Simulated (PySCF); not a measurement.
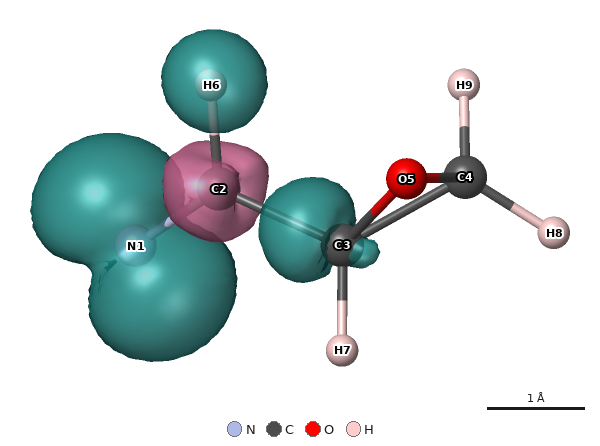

C₃H₄NO (doublet). Isosurfaces of the spin density at +0.04 (teal) and −0.04 e/Å³ (pink), seen at a tilt.

Geometry: GFN2-xTB.

All numbers below come from UKS B3LYP, pcH-1 on C H N O, non-relativistic, mean-field spin-orbit, GIAO (PySCF).

```xyz
9

N    -1.3801   -0.7839   -1.8438
C    -0.9818   -0.6615   -0.6986
C     0.4005   -0.2626   -0.2696
C     0.5577    0.7998    0.7362
O     0.7861   -0.5435    1.0348
H    -1.6362   -0.8313    0.1693
H     1.1588   -0.3892   -1.0363
H     1.4339    1.4363    0.6986
H    -0.3253    1.2420    1.1842
```

**Where is the unpaired spin?**

The unpaired spin (1 electron) lies mostly on N1 (about 0.8) and H6 (about 0.1), in electrons by Hirshfeld's partition.

Run time: the PySCF run behind this (9 atoms in its input) took 16 s on one thread of Arm Neoverse V1, with a peak memory of 0.59 GiB. The host was shared with other jobs, which can slow a run.
